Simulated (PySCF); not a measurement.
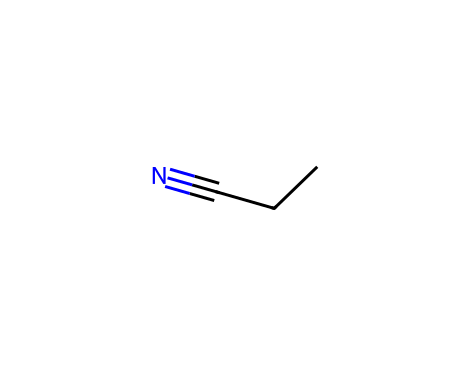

Simulated data, not a measurement (program: PySCF).

2D structure.

### Write the SMILES.

CCC#N

### What is the molecular formula?

C3H5N.

### An optimisation with PBE0-D3(BJ)/def2-SVP gave a structure of which point group?

Cs.

The PBE0-D3(BJ)/def2-SVP geometry optimisation behind this (9 atoms in its input) took 5.2 s of wall time on one thread of Arm Neoverse V1, with a peak memory of 0.34 GiB. The host was shared, so the time is rough.
